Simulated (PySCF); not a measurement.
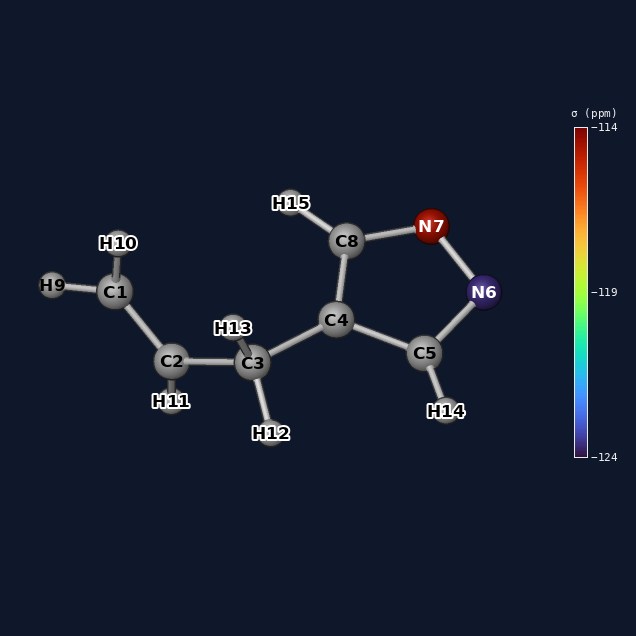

Atoms are coloured by their isotropic NMR shieldings (N only, the others grey). The species has charge −1 and is a spin singlet. Geometry: a frame of a GFN2-xTB molecular-dynamics simulation, not a minimum. Level of theory: GIAO PBE0/pcSseg-1 NMR shielding, non-relativistic, gas phase (PySCF 2.14.0).

List the isotropic NMR shieldings of the N atoms.

```json
{"atom": "N6", "σ (ppm)": "−123.7"}
{"atom": "N7", "σ (ppm)": "−114.4"}
```

Timing: the PBE0/pcSseg-1 NMR shielding run behind this (15 atoms in its input) took 63 s on one thread (processor not recorded).
